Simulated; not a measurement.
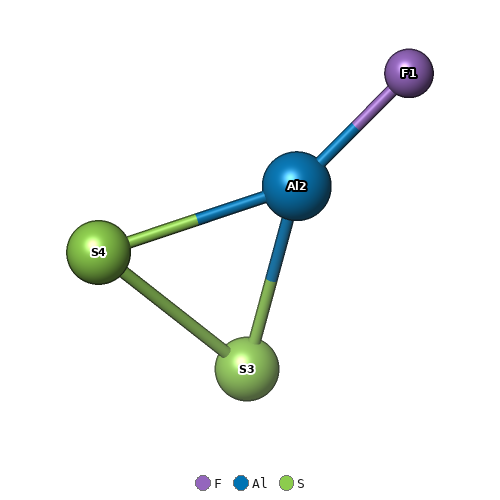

The system is AlFS₂ (SMILES [F][Al]1[S][S]1) with the probe Cl-; the picture shows it without the atoms that are moved over the map. 
- The probe is moved over a plane parallel to the molecule's main plane, 2.70 Å above it.
- First axis: x of the probe's Cl atom. Second axis: y of the probe's Cl atom.
- Nothing is relaxed (molecule and probe rigid).
- The grid has 15 × 11 points; 90 points were computed and 75 follow by symmetry.
- All energies are given in kJ/mol relative to the lowest grid point.
- Theory: RHF/def2-SVPD.

Range: x of the probe's Cl atom from −3.64 to 3.64 Å; y of the probe's Cl atom from −2.60 to 2.60 Å.

### What landscape does the calculation give?

The lowest grid point is at x of the probe's Cl atom = 1.04 Å, y of the probe's Cl atom = 0.00 Å [nearest 1 Al at 2.75 Å]. The bottom of the well lies between grid points, at about x of the probe's Cl atom = 0.80 Å, y of the probe's Cl atom = 0.00 Å, about 3.9 kJ/mol lower on the interpolated surface. It is the only kind of minimum in the scanned range. The highest grid point, x of the probe's Cl atom = −1.56 Å, y of the probe's Cl atom = −1.04 Å [nearest 1 S at 2.71 Å], lies 209 kJ/mol above the lowest. Fitted over the points near the minimum, the curvatures are about 0.64 and 1.5 eV/Å² along the soft and the stiff direction.

| y of the probe's Cl atom ↓, x of the probe's Cl atom → | −3.64 | −3.12 | −2.60 | −2.08 | −1.56 | −1.04 | −0.52 | 0.00 | 0.52 | 1.04 | 1.56 | 2.08 | 2.60 | 3.12 | 3.64 |
| --- | --- | --- | --- | --- | --- | --- | --- | --- | --- | --- | --- | --- | --- | --- | --- |
| 2.60 | 137 | 139 | 143 | 147 | 146 | 138 | 122 | 103 | 89 | 82 | 83 | 89 | 97 | 104 | 110 |
| 2.08 | 140 | 145 | 155 | 167 | 173 | 163 | 136 | 102 | 77 | 66 | 69 | 80 | 92 | 102 | 109 |
| 1.56 | 142 | 151 | 166 | 187 | 200 | 188 | 146 | 95 | 58 | 46 | 54 | 72 | 89 | 101 | 110 |
| 1.04 | 143 | 152 | 170 | 194 | 209 | 192 | 140 | 76 | 34 | 24 | 41 | 67 | 90 | 104 | 111 |
| 0.52 | 143 | 152 | 168 | 190 | 201 | 179 | 120 | 53 | 11 | 7 | 32 | 67 | 93 | 107 | 113 |
| 0.00 | 143 | 151 | 166 | 186 | 194 | 170 | 110 | 43 | 2 | 0 | 29 | 68 | 95 | 109 | 114 |
| −0.52 | 143 | 152 | 168 | 190 | 201 | 179 | 120 | 53 | 11 | 7 | 32 | 67 | 93 | 107 | 113 |
| −1.04 | 143 | 152 | 170 | 194 | 209 | 192 | 140 | 76 | 34 | 24 | 41 | 67 | 90 | 104 | 111 |
| −1.56 | 142 | 151 | 166 | 187 | 200 | 188 | 146 | 95 | 58 | 46 | 54 | 72 | 89 | 101 | 110 |
| −2.08 | 140 | 145 | 155 | 167 | 173 | 163 | 136 | 102 | 77 | 66 | 69 | 80 | 92 | 102 | 109 |
| −2.60 | 137 | 139 | 143 | 147 | 146 | 138 | 122 | 103 | 89 | 82 | 83 | 89 | 97 | 104 | 110 |

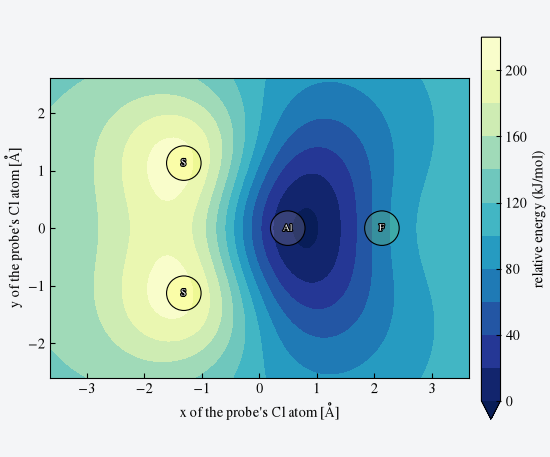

The picture shows filled contours, labelled circles for the molecule's atoms, projected on the plane. Between grid points the surface is interpolated.

Time for the 90 points that were run: 8.8 min on 1 thread of Arm Neoverse V1, on a shared host.
